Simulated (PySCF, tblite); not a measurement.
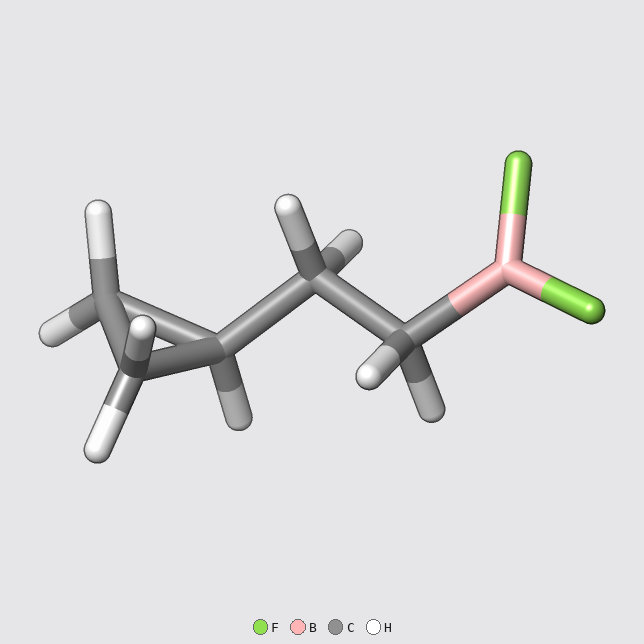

The picture shows a molecular structure as a stick model. Every bond is drawn as one stick, whatever its order.

The geometry was computed by an optimisation with GFN2-xTB. A GFN2-xTB frequency run at this geometry shows a minimum.

Question: Count the atoms of each element.

Answer: C5H9BF2, 17 atoms: 5 carbon, 9 hydrogen, 1 boron and 2 fluorine.

Question: How many bonds of each kind are drawn?

Answer: 9 C–H, 5 C–C, 2 B–F, 1 C–B.

More results for the same structure follow; atom numbers are the same in all pictures, views and colours differ.

**Geometry**

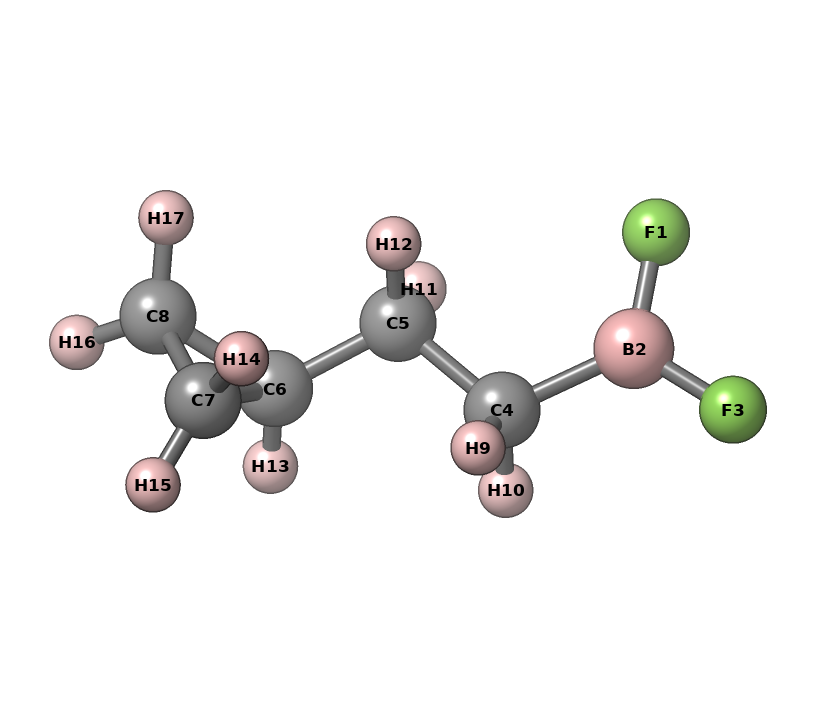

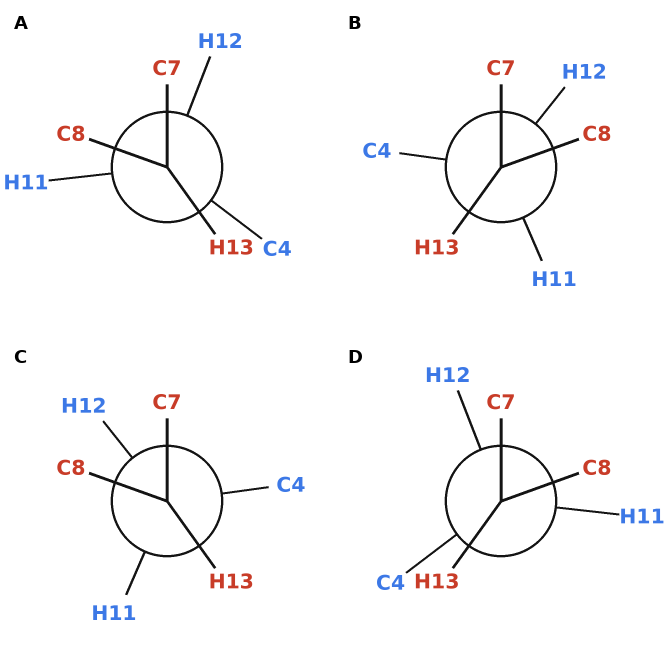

Atoms fade into the background with distance from the viewer. Bonds that would overlap in a projection are set slightly apart. A GFN2-xTB frequency run at this geometry shows a minimum.

Question: Which Newman projection shows the view along C6–C5, with C6 in front?

Answer: C. The torsion angle C7–C6–C5–C4 is 82°, about perpendicular.

**Electronic properties**

A GFN2-xTB frequency run at this geometry shows a minimum. Properties computed with PBE0/pcSseg-1, gas phase (PySCF 2.14.0).

Question: What is the dipole moment?

Answer: 1.80 D.

Question: What is the LUMO energy (Kohn–Sham orbital)?

Answer: 0.41 eV.

Question: What is the HOMO energy (Kohn–Sham orbital)?

Answer: −8.14 eV.

**Charges**

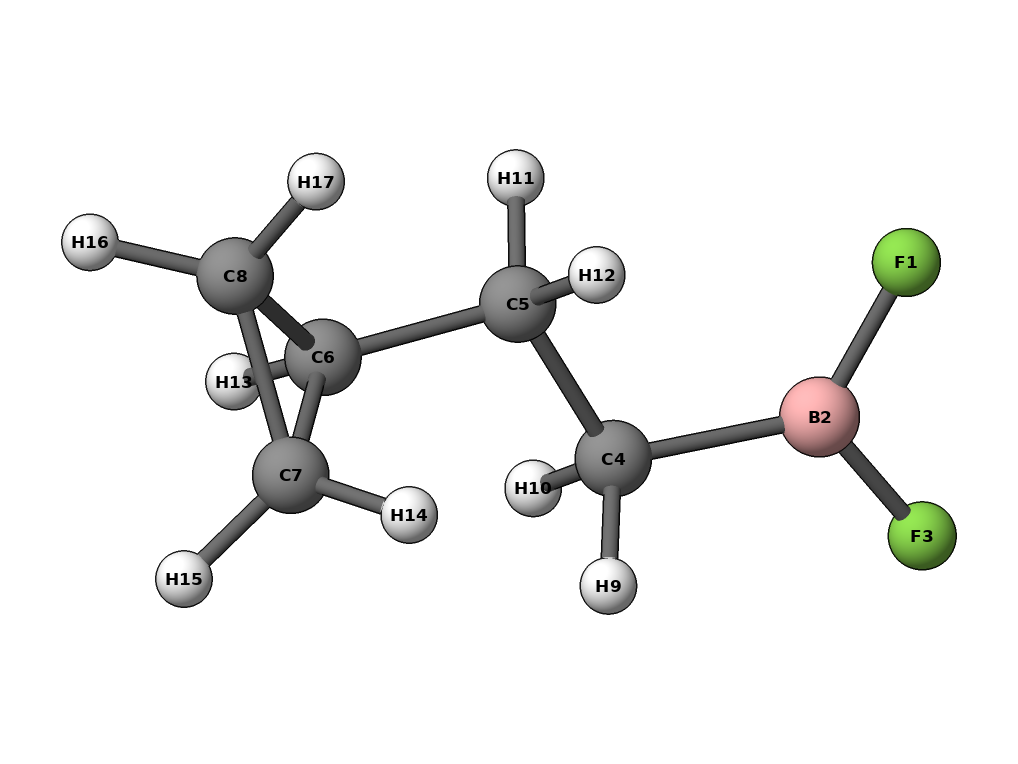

The questions are on ESP-fitted charges. A GFN2-xTB frequency run at this geometry shows a minimum. Method: PBE0/pcSseg-1, gas phase (PySCF 2.14.0).

List the ESP-fitted charges.

| atom | value (e) |
| --- | --- |
| F1 | −0.35 |
| B2 | 0.88 |
| F3 | −0.36 |
| C4 | −0.42 |
| C5 | −0.15 |
| C6 | −0.01 |
| C7 | −0.23 |
| C8 | −0.45 |
| H9 | 0.08 |
| H10 | 0.10 |
| H11 | 0.07 |
| H12 | 0.11 |
| H13 | 0.12 |
| H14 | 0.14 |
| H15 | 0.11 |
| H16 | 0.18 |
| H17 | 0.16 |

**Bond orders**

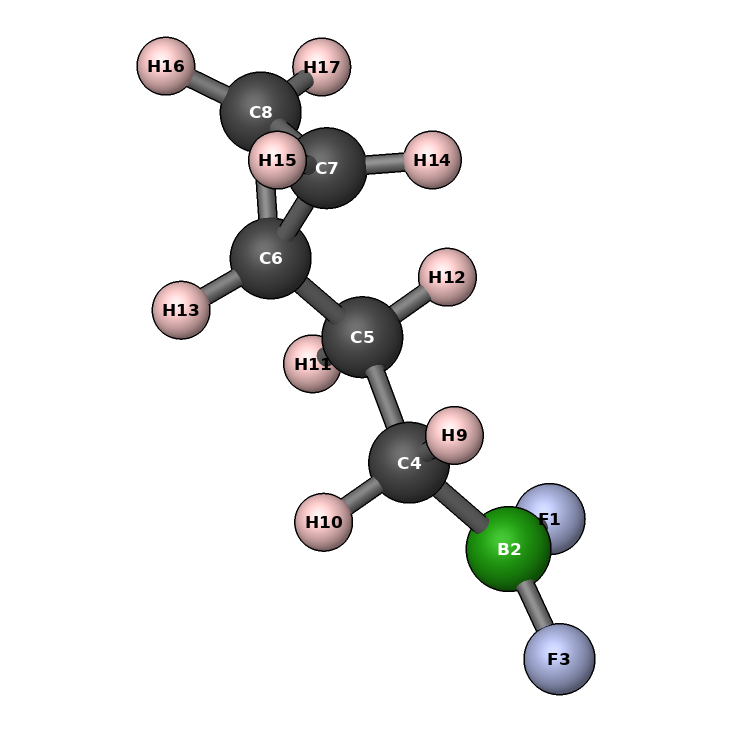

Every bond is drawn as one stick. A GFN2-xTB frequency run at this geometry shows a minimum. Computed with PBE0/pcSseg-1 (PySCF 2.14.0).

List the Mayer bond orders of F1–B2, B2–F3, B2–C4, C4–C5, C5–C6, C6–C7, C6–C8, C7–C8 (bonds between heavy atoms, one of each equivalent set).

| bond | Mayer order | length (Å) |
| --- | --- | --- |
| F1–B2 | 1.12 | 1.318 |
| B2–F3 | 1.12 | 1.320 |
| B2–C4 | 0.99 | 1.575 |
| C4–C5 | 1.01 | 1.536 |
| C5–C6 | 1.03 | 1.510 |
| C6–C7 | 0.95 | 1.499 |
| C6–C8 | 0.97 | 1.498 |
| C7–C8 | 0.98 | 1.499 |

The geometry is semi-empirical. Around B such bond lengths and angles can be off by a tenth of an ångström or more and by several degrees, and values that hang on the shape move with them.

Wall time with 17 atoms in the input: PBE0/pcSseg-1 NMR shielding in PySCF, 75 s, on one thread of Intel Xeon at 2.5 GHz. The hosts were shared, so the times are rough.
